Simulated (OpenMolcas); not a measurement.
Run report: Tm²⁺ complex, multiconfigurational calculation

- system: Tm²⁺ with 8 ligands (F; cube, 2.38 Å), embedded in CaF2 by model potentials and point charges, whose field is part of the energies.
- method: state-averaged SS-CASPT2, IPEA shift 0.25, imaginary shift 0.1 hartree, closed shells 5s 5p of the metal and the valence shells of the ligands correlated, active space 13 electrons in the shell 4f, basis ANO-RCC-VDZP on the metal and ANO-RCC-VDZP on the ligands, DKH2 scalar Hamiltonian, spin-orbit coupling by RASSI with atomic mean-field integrals (OpenMolcas)

## Input
```
&GATEWAY
Basis set
Tm.ANO-RCC-VDZP.
Tm1 0.0 0.0 0.0 Angstrom
End of basis
Basis set
F.ANO-RCC-VDZP.
L1 1.374094 1.374094 1.374094 Angstrom
L2 1.374094 1.374094 -1.374094 Angstrom
L3 1.374094 -1.374094 1.374094 Angstrom
L4 1.374094 -1.374094 -1.374094 Angstrom
End of basis
Basis set
Ca.EMB-AIMP.Pascual.0s.0s.ECP.CaF2.
PseudoCharge
* 21 symmetry-unique lattice sites within 7.6 angstrom
End of basis
Basis set
F.EMB-AIMP.Pascual.0s.0s.ECP.CaF2.
PseudoCharge
* 40 symmetry-unique lattice sites within 7.6 angstrom
End of basis
Symmetry
XYZ
AngMom=0.0 0.0 0.0
AMFI
RICD
XField
1348 Angstrom 0
* Evjen-weighted lattice charges
&SEWARD
&RASSCF
FileOrb=start.orb
Symmetry=2
Spin=2
nActEl=13 0 0
Inactive=35 32
Ras2=0 7
CIRoot=7 7 1
SDav=7
CIMx=300
Iter=150 100
PrWF=0.3
OrbListing=Nothing
MaxOrb=0
LevShft=1.0
>>> COPY $Project.JobIph JOB001
&RASSI
NrOfJobIphs=1 7
1 2 3 4 5 6 7
IphNames
JOB001
EJob
SpinOrbit
DIPRint=1.0
SOCoupling=1000.0
Subsets=2
Property=9
'ANGMOM' 1 'ANGMOM' 2 'ANGMOM' 3 'MLTPL  1' 1 'MLTPL  1' 2 'MLTPL  1' 3
'AMFI' 1 'AMFI' 2 'AMFI' 3
SOProperty=3
'ANGMOM' 1 'ANGMOM' 2 'ANGMOM' 3
>>> COPY JOB001 $Project.JobIph
&CASPT2
Multistate=7 1 2 3 4 5 6 7
NoMult
Frozen=18 13
IPEA=0.25
Imaginary=0.1
MaxIter=60
WThr=0.0 0.3 0.05
PrWF=0.5
NoMix
```

The file start.orb holds starting orbitals from an earlier step. A driver script formed the levels outside the program, from RASSI's spin-orbit matrix and the CASPT2 energies (for multi-state variants, the effective Hamiltonian), averaged over the components of each term or state. The log and the time are those of the CASPT2 step.

Hardware: 1 thread of Arm Neoverse V2, 24 GiB of memory available, shared host.

Launched with:
```bash
OMP_NUM_THREADS=1 MOLCAS_MEM=2457 MOLCAS_PROJECT=a pymolcas a.inp > a.log  # once for each step of the input, in one work folder
```

## The program's output (extracts)
```
--- CASPT2 ---
Orbital specifications:
      -----------------------

      Symmetry species                           1   2
                                                ag  au
      Frozen orbitals                           18  13
      Inactive orbitals                         17  19
      Active orbitals                            0   7
      Secondary orbitals                        57  49
      Deleted orbitals                           0   0
      Number of basis functions                 92  88
Type of calculation                        SS-CASPT2
      Fock operator                              state-specific
      IPEA shift                                 0.25
      Real shift                                 0.00
      Imaginary shift                            0.10
      The input orbitals will be transformed to quasi-canonical
Reference energy:      -14352.9136969445
      E2 (Non-variational):      -2.6524779410
      Shift correction:          -0.0012996739
      E2 (Variational):          -2.6537776149
      Total energy:          -14355.5674745595
      Residual norm:              0.0000000844
      Reference weight:           0.65409
      Contributions to the CASPT2 correlation energy
      Active & Virtual Only:         -0.5670895106
      One Inactive Excited:          -0.3327218178
      Two Inactive Excited:          -1.7526666126
Reference energy:      -14352.9108197211
      E2 (Non-variational):      -2.6519317030
      Shift correction:          -0.0013015144
      E2 (Variational):          -2.6532332174
      Total energy:          -14355.5640529385
      Residual norm:              0.0000000869
      Reference weight:           0.65406
      Contributions to the CASPT2 correlation energy
      Active & Virtual Only:         -0.5666850546
      One Inactive Excited:          -0.3328030401
      Two Inactive Excited:          -1.7524436082
::    CASPT2 Root  1     Total energy: -14355.56747456
::    CASPT2 Root  2     Total energy: -14355.56405294
::    CASPT2 Root  3     Total energy: -14355.56398831
::    CASPT2 Root  4     Total energy: -14355.56407576
::    CASPT2 Root  5     Total energy: -14355.56384773
::    CASPT2 Root  6     Total energy: -14355.56373520
::    CASPT2 Root  7     Total energy: -14355.56372288
```

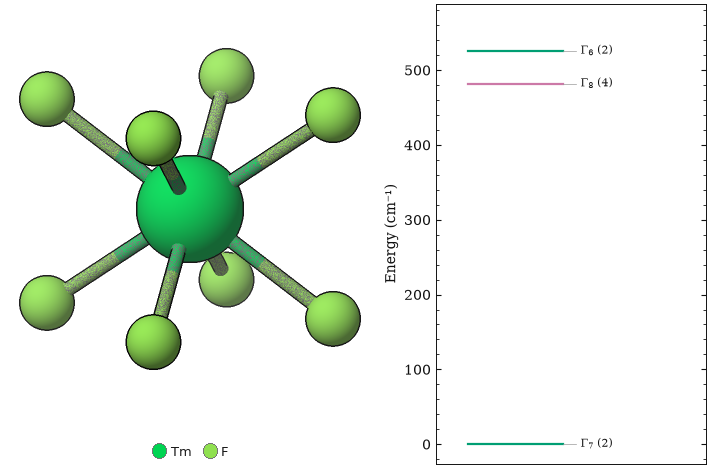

Figure 1. Tm²⁺ (4f¹³) as a dopant in CaF₂, a cluster with its 8 nearest F⁻ at 2.380 Å (cube) embedded in model potentials and point charges; the geometry was set, not optimised, and its levels. Labels give the representation in O, Td, D4 or D3 as the site allows (double group for half-integer spin) where it could be assigned and, in brackets, the degeneracy; spin-free states, where drawn, share the zero of the spin-orbit levels. The ground level is Γ₇, a Kramers doublet, 100 % from states of spin multiplicity 2. Its principal g values are 3.47, 3.47 and 3.47, isotropic. The next level lies at 482 cm⁻¹ (Γ₈). The lowest J multiplet spreads over 526 cm⁻¹.

## Results in brief

| quantity | value |
| --- | --- |
| outcome | converged |
| energy of the lowest spin-free term | −14355.56747 hartree |
| energy of the lowest spin-orbit level | −14355.58333 hartree |
| CASPT2 correlation energy | −2.6538 hartree |
| largest spread among components of a term | 27.4 cm⁻¹ |
| lowest reference weight | 0.654 |
| wall time | 48 s |
| peak memory | 0.6 GiB |

## Remarks

To bear in mind: the geometry is set by hand, with no relaxation.
